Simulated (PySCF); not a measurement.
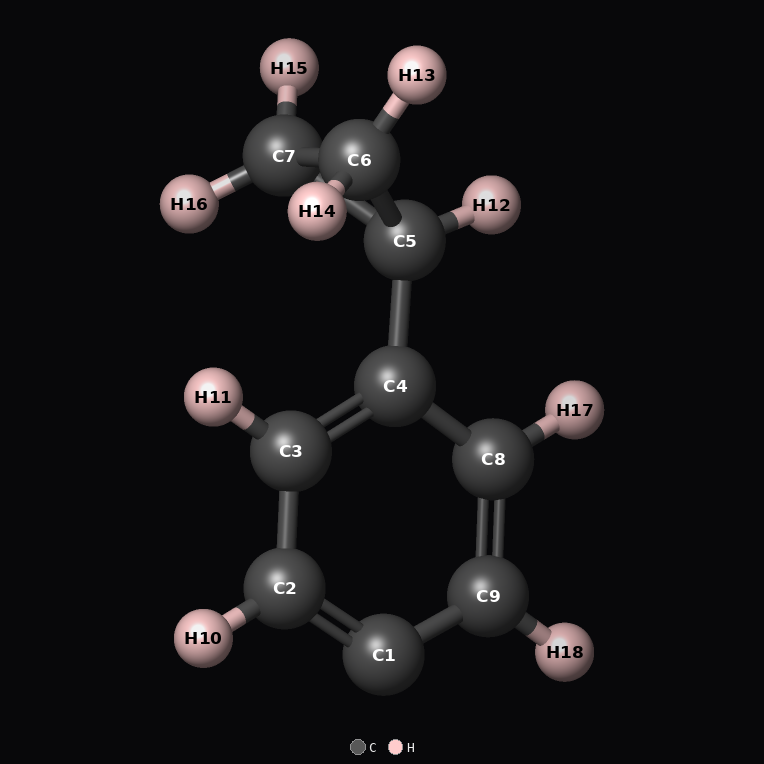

State: neutral, doublet. The geometry was computed by an optimisation with GFN2-xTB. No frequency run is at hand to confirm it as a minimum. Method: UKS B3LYP, pcH-1 on C H, non-relativistic (PySCF 2.14.0).

Give the isotropic hyperfine couplings (Fermi-contact term alone) of C1, C2, C3, C4, C5, C6, C7, C8, C9, H10, H11, H12, H13, H14, H15, H16, H17, H18.

```csv
atom,isotope,a_iso (MHz)
C1,13C,403.6
C2,13C,16.3
C3,13C,50.7
C4,13C,−7.4
C5,13C,5.2
C6,13C,−1.5
C7,13C,−1.5
C8,13C,48.7
C9,13C,15.2
H10,1H,55.0
H11,1H,13.7
H12,1H,−0.3
H13,1H,−0.3
H14,1H,0.2
H15,1H,−0.3
H16,1H,0.2
H17,1H,14.4
H18,1H,55.7
```

Cost: the PySCF run behind this (18 atoms in its input) took 83 s of wall time on one thread of Intel Xeon Platinum 8581C, with a peak memory of 1.1 GiB. The host was shared, so the time is rough.
